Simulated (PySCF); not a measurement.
**NMR shielding calculation of C$_{5}$H$_{8}$**

C$_{5}$H$_{8}$, SMILES C=C1CCC1, computed with GIAO PBE0/pcSseg-1 NMR shielding, non-relativistic, gas phase (PySCF 2.14.0).

The geometry comes from this level: GFN2-xTB, coordinate held. Figures and captions count atoms from 1; the log counts them from 0 in places.

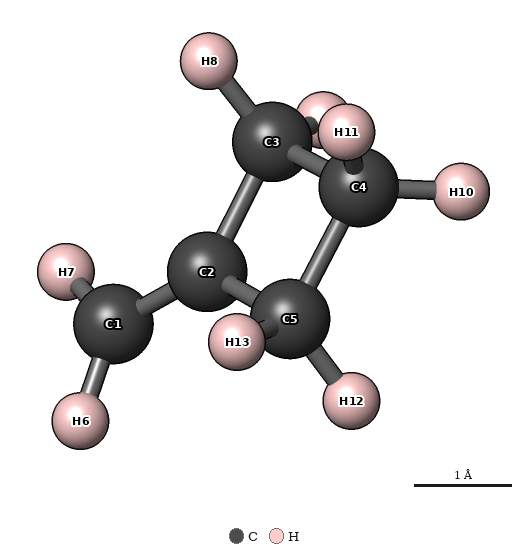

The structure (ball-and-stick view, seen at a tilt; atoms are numbered from 1 in the order of the input). Bond lengths as drawn: C–C 1.32 to 1.54 Å and C–H 1.08 to 1.09 Å.

### Input
```
{"job": {"kind": "nmr", "xc": "PBE0", "basis": "pcSseg-1", "every": 1, "pop": false}, "charge": 0, "multiplicity": 1}
C      1.987467     0.052507     0.139280
C      0.674562     0.019374     0.051388
C     -0.356488    -1.051481     0.288420
C     -1.451285    -0.035816    -0.088511
C     -0.370608     1.036250    -0.322528
H      2.546715     0.947559    -0.077694
H      2.556900    -0.814106     0.432365
H     -0.399455    -1.414190     1.315036
H     -0.275186    -1.910254    -0.377349
H     -2.019665    -0.298694    -0.977863
H     -2.144465     0.194546     0.717599
H     -0.296499     1.399600    -1.347183
H     -0.420724     1.895982     0.344841
```

The first line tells a small driver script what to run in PySCF; the rest is the geometry in Å.

Hardware: 1 CPU thread, shared host.

Launch command:
```bash
OMP_NUM_THREADS=1 python <driver script> task.json out
```

### What the program printed
```
coarse grid: 10392 points
cycle   1  E = -194.9586897524  dE =  6.087e-01  |g| = 3.583e-01  |ddm| = 3.221e+00
cycle   2  E = -194.9585534915  dE =  1.363e-04  |g| = 3.710e-01  |ddm| = 6.981e-01
cycle   3  E = -194.9954331245  dE = -3.688e-02  |g| = 2.682e-02  |ddm| = 3.728e-01
cycle   4  E = -194.9955119603  dE = -7.884e-05  |g| = 1.758e-02  |ddm| = 3.849e-02
cycle   5  E = -194.9955735002  dE = -6.154e-05  |g| = 7.339e-03  |ddm| = 1.878e-02
cycle   6  E = -194.9955872268  dE = -1.373e-05  |g| = 9.432e-04  |ddm| = 6.163e-03
cycle   7  E = -194.9955874398  dE = -2.130e-07  |g| = 1.171e-04  |ddm| = 8.568e-04
final grid: 99016 points
cycle   8  E = -195.0264916193  dE = -2.706e-05  |g| = 7.313e-03  |ddm| = 2.968e-02
cycle   9  E = -195.0264855938  dE =  6.026e-06  |g| = 8.864e-03  |ddm| = 1.518e-02
cycle  10  E = -195.0265055143  dE = -1.992e-05  |g| = 1.397e-03  |ddm| = 8.632e-03
cycle  11  E = -195.0265059889  dE = -4.746e-07  |g| = 1.835e-04  |ddm| = 1.152e-03
cycle  12  E = -195.0265059975  dE = -8.566e-09  |g| = 3.996e-05  |ddm| = 1.754e-04
cycle  13  E = -195.0265059978  dE = -3.188e-10  |g| = 1.534e-05  |ddm| = 4.599e-05
```

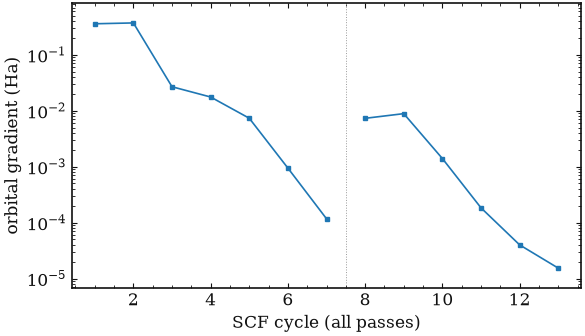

Convergence of the self-consistent field: orbital gradient against the SCF cycle. The dotted line marks the change from a coarse to the final integration grid. The first 7 cycles use a coarse grid, the final grid takes over at cycle 8, and the field converges after 13 cycles in all.

```
converged SCF energy = -195.0265059978

GIAO shielding tensors (ppm)
atom      isotropic    diamagn.    paramagn.     s11        s22        s33       span
  0 C       72.240     252.905    -180.665    -40.180     97.009    159.891    200.070
  1 C       28.987     260.485    -231.498    -81.514     23.811    144.663    226.178
  2 C      155.408     247.693     -92.285    141.382    152.210    172.631     31.249
  3 C      171.091     250.257     -79.166    162.209    168.512    182.551     20.342
  4 C      155.424     247.678     -92.254    141.409    152.246    172.616     31.207
  5 H       26.496      30.497      -4.001     23.016     25.925     30.548      7.532
  6 H       26.492      30.493      -4.001     23.015     25.921     30.541      7.526
  7 H       28.879      29.997      -1.119     25.537     27.406     33.694      8.157
  8 H       28.877      29.999      -1.122     25.539     27.400     33.693      8.153
  9 H       29.729      29.901      -0.171     26.967     27.143     35.078      8.110
 10 H       29.728      29.889      -0.160     26.966     27.142     35.077      8.112
 11 H       28.877      29.997      -1.120     25.537     27.399     33.694      8.157
 12 H       28.880      29.992      -1.112     25.543     27.399     33.697      8.154
```

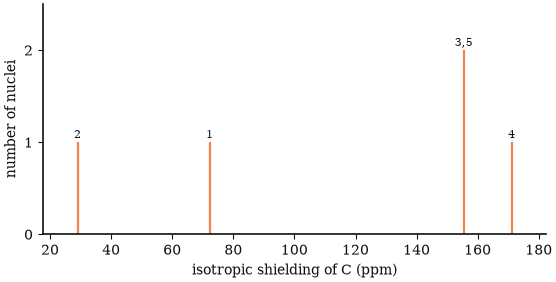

Isotropic shieldings of the carbon nuclei in this fixed geometry, labelled by atom number; shielding grows to the right, so chemical shift grows to the left. The least shielded is C2 (29.0 ppm), the most shielded C4 (171.1 ppm).

### Key numbers

- outcome: converged
- total energy: −195.026506 hartree
- HOMO: −7.01 eV
- LUMO: 0.30 eV
- dipole moment: 0.51 D
- isotropic shielding, C: 29.0 to 171.1 ppm
- isotropic shielding, H: 26.5 to 29.7 ppm
- wall time: 8.2 s
- peak memory: 0.59 GiB

Hardware: one thread of Intel Xeon Platinum 8488C. The machine was shared with other jobs.
